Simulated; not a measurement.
# Molecular dynamics of TiH2BrCl2OF (part 1 of 3)

TiH2BrCl2OF, computed with RKS PBE/def2-SVP.

It belongs to a series of runs on one base structure; here: dynamics from the highest image of the converged band. Figures and captions count atoms from 1; the log counts them from 0 in places.

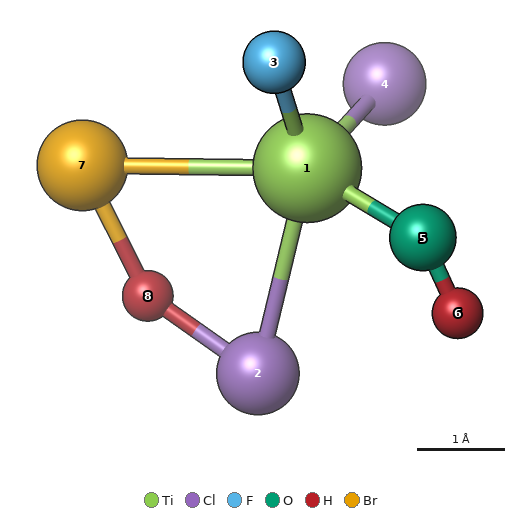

Figure 1. The starting structure (ball-and-stick view, seen at a tilt; atoms are numbered from 1 in the order of the input). Sticks mark near contacts.

Input file:
```yaml
crystal:
  periodic: [false, false, false]
  atoms:
    - { symbol: Ti, position_ang: [0.124579, 0.279386, -0.062611] }
    - { symbol: Cl, position_ang: [-0.580678, 0.086163, 2.383438] }
    - { symbol: F, position_ang: [1.48239, 0.146864, -1.14106] }
    - { symbol: Cl, position_ang: [-1.390422, 1.5335, -1.018275] }
    - { symbol: O, position_ang: [-0.491932, -1.375046, -0.16384] }
    - { symbol: H, position_ang: [-1.11477, -1.842301, 0.425227] }
    - { symbol: Br, position_ang: [1.531875, 2.13721, 1.27741] }
    - { symbol: H, position_ang: [0.454758, 1.251825, 2.250912] }
basis:
  gaussian: { orbitals: def2-SVP }
hamiltonian:
  xc: pbe
md:
  timestep: 0.5
  n_steps: 200
  ensemble: nve
  temperature: 300.0
  initial_velocities: maxwell_boltzmann
  seed: 9792
```

Launch command:
```bash
dft run input.yaml --threads 4 --pin off --max-ram 5120MiB --backend cpu --events-out ev --progress --plain --runs-dir out
```

The program's output:
```
Engine: dft, aarch64-unknown-linux-gnu
Functional definition: PBE
  parameter kappa = 0.804
  parameter beta = 0.06672455060314922
  exchange = pbe_x(kappa = kappa, mu = beta*pi^2/3)
  correlation = pbe_c(beta = beta)
1522 factors; their error is unknown
mean field evaluation 1: about -122947.9392 eV, gradient 6.9e1 eV
mean field evaluation 2: about -122555.1510 eV, gradient 4.5e2 eV
mean field evaluation 4: about -122946.7171 eV, gradient 7.4e1 eV
mean field evaluation 8: about -122956.4326 eV, gradient 4.5e-2 eV
mean field -122956.33391583 eV, -4518.5619286104 hartree, gradient 1.6e-5 eV, S^2 0.000000; 0 other end points of the search recorded, 0 dependent functions left out
the calculation of the forces begins
reference -122956.33401440 eV, -4518.5619322326 hartree; 55, 55 occupied and 82, 82 virtual orbitals, 1522 factors
md step     0: t =     0.00 fs  T =   300.0 K  F+E_penalty+E_count = -122956.33391583 eV  E_kin = 0.232668 eV  conserved = -122956.10124784 eV  (53 SCF iters)
these checks for a lower state are left out or cut short: starts, cluster_reference, orbital_swaps, neighbouring_geometries, increment
1522 factors; their error is unknown
mean field evaluation 16: about -122956.3332 eV, gradient 7.4e-2 eV
mean field -122956.33321509 eV, -4518.5619028586 hartree, gradient 1.5e-5 eV, S^2 0.000000; 0 other end points of the search recorded, 0 dependent functions left out
the calculation of the forces begins
reference -122956.33331369 eV, -4518.5619064821 hartree; 55, 55 occupied and 82, 82 virtual orbitals, 1522 factors
md step     1: t =     0.50 fs  T =   299.1 K  F+E_penalty+E_count = -122956.33321509 eV  E_kin = 0.231984 eV  conserved = -122956.10123104 eV  (34 SCF iters)
[... from here on the SCF iterations and repeated set-up lines of each step are left out, up to the last step ...]
md step     2: t =     1.00 fs  T =   296.8 K  F+E_penalty+E_count = -122956.33134729 eV  E_kin = 0.230154 eV  conserved = -122956.10119362 eV  (34 SCF iters)
md step     3: t =     1.50 fs  T =   293.6 K  F+E_penalty+E_count = -122956.32887749 eV  E_kin = 0.227724 eV  conserved = -122956.10115387 eV  (34 SCF iters)
md step     4: t =     2.00 fs  T =   290.5 K  F+E_penalty+E_count = -122956.32640792 eV  E_kin = 0.225275 eV  conserved = -122956.10113286 eV  (34 SCF iters)
md step     5: t =     2.50 fs  T =   287.7 K  F+E_penalty+E_count = -122956.32426427 eV  E_kin = 0.223124 eV  conserved = -122956.10114027 eV  (34 SCF iters)
md step     6: t =     3.00 fs  T =   285.2 K  F+E_penalty+E_count = -122956.32233522 eV  E_kin = 0.221164 eV  conserved = -122956.10117132 eV  (34 SCF iters)
md step     7: t =     3.50 fs  T =   282.3 K  F+E_penalty+E_count = -122956.32015413 eV  E_kin = 0.218947 eV  conserved = -122956.10120711 eV  (34 SCF iters)
md step     8: t =     4.00 fs  T =   278.4 K  F+E_penalty+E_count = -122956.31718126 eV  E_kin = 0.215953 eV  conserved = -122956.10122787 eV  (34 SCF iters)
md step     9: t =     4.50 fs  T =   273.2 K  F+E_penalty+E_count = -122956.31311021 eV  E_kin = 0.211887 eV  conserved = -122956.10122323 eV  (34 SCF iters)
md step    10: t =     5.00 fs  T =   266.7 K  F+E_penalty+E_count = -122956.30803444 eV  E_kin = 0.206840 eV  conserved = -122956.10119439 eV  (34 SCF iters)
md step    11: t =     5.50 fs  T =   259.5 K  F+E_penalty+E_count = -122956.30241475 eV  E_kin = 0.201260 eV  conserved = -122956.10115472 eV  (34 SCF iters)
md step    12: t =     6.00 fs  T =   252.4 K  F+E_penalty+E_count = -122956.29688009 eV  E_kin = 0.195760 eV  conserved = -122956.10112018 eV  (34 SCF iters)
md step    13: t =     6.50 fs  T =   246.1 K  F+E_penalty+E_count = -122956.29197634 eV  E_kin = 0.190872 eV  conserved = -122956.10110386 eV  (34 SCF iters)
md step    14: t =     7.00 fs  T =   240.9 K  F+E_penalty+E_count = -122956.28796220 eV  E_kin = 0.186851 eV  conserved = -122956.10111082 eV  (34 SCF iters)
md step    15: t =     7.50 fs  T =   236.7 K  F+E_penalty+E_count = -122956.28472663 eV  E_kin = 0.183589 eV  conserved = -122956.10113722 eV  (34 SCF iters)
md step    16: t =     8.00 fs  T =   233.0 K  F+E_penalty+E_count = -122956.28185174 eV  E_kin = 0.180681 eV  conserved = -122956.10117096 eV  (34 SCF iters)
md step    17: t =     8.50 fs  T =   229.0 K  F+E_penalty+E_count = -122956.27880326 eV  E_kin = 0.177607 eV  conserved = -122956.10119625 eV  (34 SCF iters)
md step    18: t =     9.00 fs  T =   224.3 K  F+E_penalty+E_count = -122956.27518117 eV  E_kin = 0.173982 eV  conserved = -122956.10119948 eV  (34 SCF iters)
md step    19: t =     9.50 fs  T =   218.9 K  F+E_penalty+E_count = -122956.27092942 eV  E_kin = 0.169753 eV  conserved = -122956.10117660 eV  (34 SCF iters)
md step    20: t =    10.00 fs  T =   213.1 K  F+E_penalty+E_count = -122956.26639520 eV  E_kin = 0.165258 eV  conserved = -122956.10113704 eV  (34 SCF iters)
md step    21: t =    10.50 fs  T =   207.7 K  F+E_penalty+E_count = -122956.26218112 eV  E_kin = 0.161081 eV  conserved = -122956.10110057 eV  (34 SCF iters)
md step    22: t =    11.00 fs  T =   203.4 K  F+E_penalty+E_count = -122956.25884150 eV  E_kin = 0.157755 eV  conserved = -122956.10108667 eV  (35 SCF iters)
md step    23: t =    11.50 fs  T =   200.5 K  F+E_penalty+E_count = -122956.25658319 eV  E_kin = 0.155479 eV  conserved = -122956.10110375 eV  (35 SCF iters)
md step    24: t =    12.00 fs  T =   198.6 K  F+E_penalty+E_count = -122956.25514526 eV  E_kin = 0.154003 eV  conserved = -122956.10114235 eV  (35 SCF iters)
md step    25: t =    12.50 fs  T =   197.0 K  F+E_penalty+E_count = -122956.25393814 eV  E_kin = 0.152756 eV  conserved = -122956.10118218 eV  (35 SCF iters)
md step    26: t =    13.00 fs  T =   194.9 K  F+E_penalty+E_count = -122956.25235151 eV  E_kin = 0.151148 eV  conserved = -122956.10120387 eV  (34 SCF iters)
md step    27: t =    13.50 fs  T =   191.9 K  F+E_penalty+E_count = -122956.25005145 eV  E_kin = 0.148852 eV  conserved = -122956.10119903 eV  (35 SCF iters)
md step    28: t =    14.00 fs  T =   188.2 K  F+E_penalty+E_count = -122956.24711336 eV  E_kin = 0.145941 eV  conserved = -122956.10117260 eV  (35 SCF iters)
md step    29: t =    14.50 fs  T =   184.1 K  F+E_penalty+E_count = -122956.24394870 eV  E_kin = 0.142810 eV  conserved = -122956.10113861 eV  (35 SCF iters)
md step    30: t =    15.00 fs  T =   180.5 K  F+E_penalty+E_count = -122956.24108884 eV  E_kin = 0.139976 eV  conserved = -122956.10111298 eV  (24 SCF iters)
md step    31: t =    15.50 fs  T =   177.7 K  F+E_penalty+E_count = -122956.23893565 eV  E_kin = 0.137829 eV  conserved = -122956.10110704 eV  (34 SCF iters)
md step    32: t =    16.00 fs  T =   175.9 K  F+E_penalty+E_count = -122956.23758109 eV  E_kin = 0.136457 eV  conserved = -122956.10112396 eV  (35 SCF iters)
md step    33: t =    16.50 fs  T =   174.8 K  F+E_penalty+E_count = -122956.23675746 eV  E_kin = 0.135600 eV  conserved = -122956.10115766 eV  (35 SCF iters)
md step    34: t =    17.00 fs  T =   173.7 K  F+E_penalty+E_count = -122956.23593504 eV  E_kin = 0.134741 eV  conserved = -122956.10119454 eV  (35 SCF iters)
md step    35: t =    17.50 fs  T =   171.9 K  F+E_penalty+E_count = -122956.23453701 eV  E_kin = 0.133319 eV  conserved = -122956.10121839 eV  (35 SCF iters)
md step    36: t =    18.00 fs  T =   168.9 K  F+E_penalty+E_count = -122956.23219380 eV  E_kin = 0.130977 eV  conserved = -122956.10121701 eV  (35 SCF iters)
md step    37: t =    18.50 fs  T =   164.7 K  F+E_penalty+E_count = -122956.22892876 eV  E_kin = 0.127739 eV  conserved = -122956.10118946 eV  (35 SCF iters)
md step    38: t =    19.00 fs  T =   159.9 K  F+E_penalty+E_count = -122956.22516894 eV  E_kin = 0.124021 eV  conserved = -122956.10114780 eV  (35 SCF iters)
md step    39: t =    19.50 fs  T =   155.3 K  F+E_penalty+E_count = -122956.22154945 eV  E_kin = 0.120435 eV  conserved = -122956.10111423 eV  (35 SCF iters)
md step    40: t =    20.00 fs  T =   151.5 K  F+E_penalty+E_count = -122956.21858489 eV  E_kin = 0.117478 eV  conserved = -122956.10110658 eV  (34 SCF iters)
md step    41: t =    20.50 fs  T =   148.6 K  F+E_penalty+E_count = -122956.21639412 eV  E_kin = 0.115266 eV  conserved = -122956.10112855 eV  (35 SCF iters)
md step    42: t =    21.00 fs  T =   146.3 K  F+E_penalty+E_count = -122956.21464053 eV  E_kin = 0.113473 eV  conserved = -122956.10116740 eV  (35 SCF iters)
md step    43: t =    21.50 fs  T =   143.8 K  F+E_penalty+E_count = -122956.21272565 eV  E_kin = 0.111524 eV  conserved = -122956.10120177 eV  (34 SCF iters)
md step    44: t =    22.00 fs  T =   140.4 K  F+E_penalty+E_count = -122956.21011614 eV  E_kin = 0.108902 eV  conserved = -122956.10121414 eV  (29 SCF iters)
md step    45: t =    22.50 fs  T =   135.9 K  F+E_penalty+E_count = -122956.20661456 eV  E_kin = 0.105415 eV  conserved = -122956.10119954 eV  (35 SCF iters)
md step    46: t =    23.00 fs  T =   130.6 K  F+E_penalty+E_count = -122956.20244101 eV  E_kin = 0.101275 eV  conserved = -122956.10116574 eV  (35 SCF iters)
md step    47: t =    23.50 fs  T =   125.1 K  F+E_penalty+E_count = -122956.19811422 eV  E_kin = 0.096986 eV  conserved = -122956.10112855 eV  (35 SCF iters)
md step    48: t =    24.00 fs  T =   120.1 K  F+E_penalty+E_count = -122956.19421132 eV  E_kin = 0.093108 eV  conserved = -122956.10110351 eV  (35 SCF iters)
md step    49: t =    24.50 fs  T =   116.1 K  F+E_penalty+E_count = -122956.19112358 eV  E_kin = 0.090023 eV  conserved = -122956.10110034 eV  (34 SCF iters)
md step    50: t =    25.00 fs  T =   113.2 K  F+E_penalty+E_count = -122956.18890161 eV  E_kin = 0.087782 eV  conserved = -122956.10111983 eV  (34 SCF iters)
md step    51: t =    25.50 fs  T =   111.0 K  F+E_penalty+E_count = -122956.18724218 eV  E_kin = 0.086089 eV  conserved = -122956.10115366 eV  (35 SCF iters)
md step    52: t =    26.00 fs  T =   108.9 K  F+E_penalty+E_count = -122956.18562065 eV  E_kin = 0.084434 eV  conserved = -122956.10118661 eV  (35 SCF iters)
md step    53: t =    26.50 fs  T =   106.1 K  F+E_penalty+E_count = -122956.18352730 eV  E_kin = 0.082324 eV  conserved = -122956.10120322 eV  (35 SCF iters)
md step    54: t =    27.00 fs  T =   102.5 K  F+E_penalty+E_count = -122956.18071422 eV  E_kin = 0.079521 eV  conserved = -122956.10119344 eV  (35 SCF iters)
md step    55: t =    27.50 fs  T =    98.2 K  F+E_penalty+E_count = -122956.17734403 eV  E_kin = 0.076184 eV  conserved = -122956.10116000 eV  (33 SCF iters)
md step    56: t =    28.00 fs  T =    93.9 K  F+E_penalty+E_count = -122956.17394213 eV  E_kin = 0.072824 eV  conserved = -122956.10111861 eV  (34 SCF iters)
md step    57: t =    28.50 fs  T =    90.3 K  F+E_penalty+E_count = -122956.17114901 eV  E_kin = 0.070057 eV  conserved = -122956.10109159 eV  (34 SCF iters)
md step    58: t =    29.00 fs  T =    88.1 K  F+E_penalty+E_count = -122956.16938371 eV  E_kin = 0.068290 eV  conserved = -122956.10109398 eV  (34 SCF iters)
md step    59: t =    29.50 fs  T =    87.0 K  F+E_penalty+E_count = -122956.16861267 eV  E_kin = 0.067488 eV  conserved = -122956.10112489 eV  (34 SCF iters)
md step    60: t =    30.00 fs  T =    86.6 K  F+E_penalty+E_count = -122956.16836358 eV  E_kin = 0.067196 eV  conserved = -122956.10116775 eV  (34 SCF iters)
md step    61: t =    30.50 fs  T =    86.1 K  F+E_penalty+E_count = -122956.16797673 eV  E_kin = 0.066776 eV  conserved = -122956.10120082 eV  (42 SCF iters)
md step    62: t =    31.00 fs  T =    84.8 K  F+E_penalty+E_count = -122956.16693916 eV  E_kin = 0.065730 eV  conserved = -122956.10120940 eV  (33 SCF iters)
md step    63: t =    31.50 fs  T =    82.4 K  F+E_penalty+E_count = -122956.16511503 eV  E_kin = 0.063923 eV  conserved = -122956.10119226 eV  (34 SCF iters)
md step    64: t =    32.00 fs  T =    79.4 K  F+E_penalty+E_count = -122956.16277036 eV  E_kin = 0.061610 eV  conserved = -122956.10116003 eV  (34 SCF iters)
md step    65: t =    32.50 fs  T =    76.4 K  F+E_penalty+E_count = -122956.16041098 eV  E_kin = 0.059282 eV  conserved = -122956.10112854 eV  (34 SCF iters)
md step    66: t =    33.00 fs  T =    74.0 K  F+E_penalty+E_count = -122956.15853375 eV  E_kin = 0.057421 eV  conserved = -122956.10111252 eV  (34 SCF iters)
md step    67: t =    33.50 fs  T =    72.6 K  F+E_penalty+E_count = -122956.15740100 eV  E_kin = 0.056282 eV  conserved = -122956.10111878 eV  (34 SCF iters)
md step    68: t =    34.00 fs  T =    71.9 K  F+E_penalty+E_count = -122956.15692771 eV  E_kin = 0.055782 eV  conserved = -122956.10114524 eV  (34 SCF iters)
md step    69: t =    34.50 fs  T =    71.6 K  F+E_penalty+E_count = -122956.15671511 eV  E_kin = 0.055534 eV  conserved = -122956.10118101 eV  (34 SCF iters)
md step    70: t =    35.00 fs  T =    70.9 K  F+E_penalty+E_count = -122956.15622248 eV  E_kin = 0.055013 eV  conserved = -122956.10120977 eV  (34 SCF iters)
md step    71: t =    35.50 fs  T =    69.4 K  F+E_penalty+E_count = -122956.15502007 eV  E_kin = 0.053803 eV  conserved = -122956.10121675 eV  (34 SCF iters)
md step    72: t =    36.00 fs  T =    66.8 K  F+E_penalty+E_count = -122956.15302081 eV  E_kin = 0.051826 eV  conserved = -122956.10119500 eV  (34 SCF iters)
md step    73: t =    36.50 fs  T =    63.7 K  F+E_penalty+E_count = -122956.15058061 eV  E_kin = 0.049429 eV  conserved = -122956.10115130 eV  (34 SCF iters)
md step    74: t =    37.00 fs  T =    61.0 K  F+E_penalty+E_count = -122956.14838904 eV  E_kin = 0.047285 eV  conserved = -122956.10110448 eV  (34 SCF iters)
md step    75: t =    37.50 fs  T =    59.4 K  F+E_penalty+E_count = -122956.14717756 eV  E_kin = 0.046101 eV  conserved = -122956.10107608 eV  (34 SCF iters)
md step    76: t =    38.00 fs  T =    59.7 K  F+E_penalty+E_count = -122956.14738808 eV  E_kin = 0.046309 eV  conserved = -122956.10107873 eV  (33 SCF iters)
md step    77: t =    38.50 fs  T =    61.7 K  F+E_penalty+E_count = -122956.14898653 eV  E_kin = 0.047879 eV  conserved = -122956.10110765 eV  (34 SCF iters)
md step    78: t =    39.00 fs  T =    65.0 K  F+E_penalty+E_count = -122956.15153319 eV  E_kin = 0.050388 eV  conserved = -122956.10114487 eV  (35 SCF iters)
md step    79: t =    39.50 fs  T =    68.7 K  F+E_penalty+E_count = -122956.15445531 eV  E_kin = 0.053285 eV  conserved = -122956.10117057 eV  (35 SCF iters)
md step    80: t =    40.00 fs  T =    72.4 K  F+E_penalty+E_count = -122956.15735256 eV  E_kin = 0.056179 eV  conserved = -122956.10117387 eV  (35 SCF iters)
md step    81: t =    40.50 fs  T =    76.1 K  F+E_penalty+E_count = -122956.16016861 eV  E_kin = 0.059012 eV  conserved = -122956.10115693 eV  (35 SCF iters)
md step    82: t =    41.00 fs  T =    80.0 K  F+E_penalty+E_count = -122956.16316224 eV  E_kin = 0.062030 eV  conserved = -122956.10113180 eV  (35 SCF iters)
md step    83: t =    41.50 fs  T =    84.6 K  F+E_penalty+E_count = -122956.16672260 eV  E_kin = 0.065609 eV  conserved = -122956.10111355 eV  (35 SCF iters)
md step    84: t =    42.00 fs  T =    90.3 K  F+E_penalty+E_count = -122956.17113312 eV  E_kin = 0.070019 eV  conserved = -122956.10111380 eV  (35 SCF iters)
md step    85: t =    42.50 fs  T =    97.0 K  F+E_penalty+E_count = -122956.17638733 eV  E_kin = 0.075251 eV  conserved = -122956.10113665 eV  (35 SCF iters)
md step    86: t =    43.00 fs  T =   104.4 K  F+E_penalty+E_count = -122956.18212410 eV  E_kin = 0.080947 eV  conserved = -122956.10117675 eV  (41 SCF iters)
md step    87: t =    43.50 fs  T =   111.5 K  F+E_penalty+E_count = -122956.18770750 eV  E_kin = 0.086486 eV  conserved = -122956.10122170 eV  (34 SCF iters)
md step    88: t =    44.00 fs  T =   117.6 K  F+E_penalty+E_count = -122956.19242548 eV  E_kin = 0.091170 eV  conserved = -122956.10125525 eV  (34 SCF iters)
md step    89: t =    44.50 fs  T =   121.8 K  F+E_penalty+E_count = -122956.19574475 eV  E_kin = 0.094481 eV  conserved = -122956.10126375 eV  (34 SCF iters)
```

Time and hardware: the PBE/def2-SVP dynamics run behind this (8 atoms in its input) needed 7.6 min (wall time) on 4 threads of Arm Neoverse V1, with a peak memory of 0.23 GiB. The host was shared, and the program was a development build.
